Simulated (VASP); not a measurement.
# 1T-SnS₂ monolayer: electron bands under strain

1T-SnS₂ monolayer; a = 3.661 Å in the plane. Calculated in VASP with the PBE functional and spin–orbit coupling (a plane-wave cutoff of 350 eV and 9 × 9 × 1 k-points). Changes of the cell edges count from the unstrained cell. Each panel has its zero at its own valence-band top.

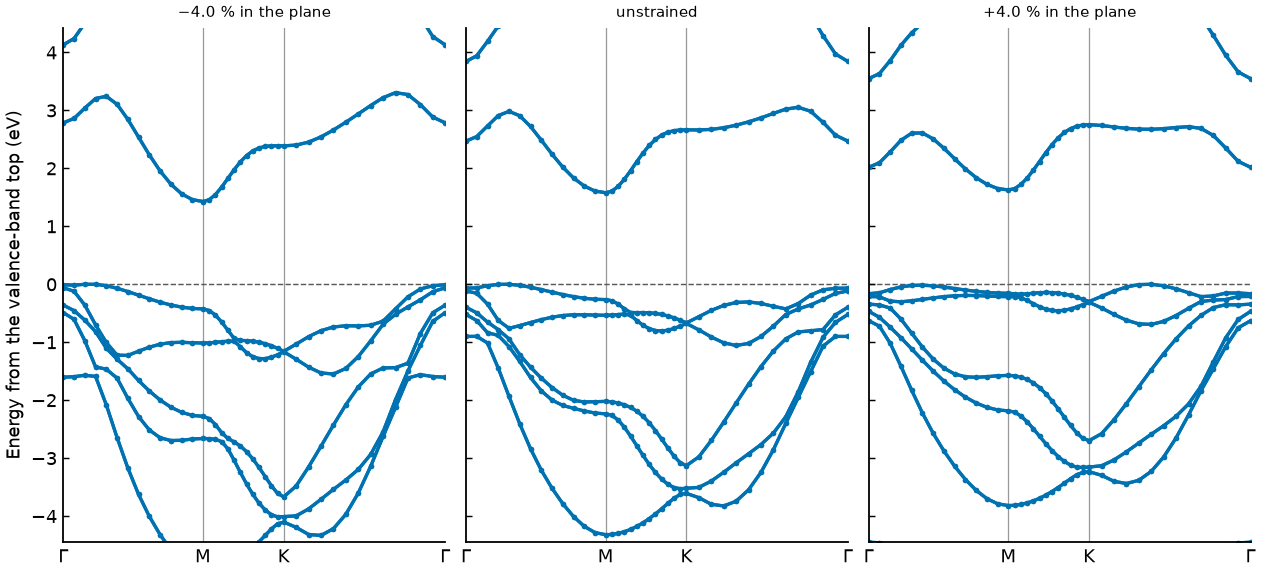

| cell | gap on the path (eV) | smallest vertical gap (eV) | valence top | conduction bottom |
| --- | --- | --- | --- | --- |
| −4.0 % in the plane | 1.43 | 1.85 | between Γ and M (about 15 % of the way from Γ) | M |
| unstrained | 1.58 | 1.84 | between Γ and M (about 31 % of the way from Γ) | M |
| +4.0 % in the plane | 1.63 | 1.78 | between K and Γ (about 38 % of the way from K) | M |

The gap on this path is largest at +4.0 % in the plane, 1.63 eV, and smallest at −4.0 % in the plane, 1.43 eV. Gaps from PBE tend to fall short of measured ones, often by a third or more.

What the underlying runs cost (VASP, SCF and bands, PBE+D3(BJ), spin-orbit, SnS2, 3 atoms, k-mesh 9×9×1, cutoff 350 eV): 3 runs, 49 to 67 s each, on 4 MPI ranks of Intel Xeon Platinum 8559C (Emerald Rapids), shared host.
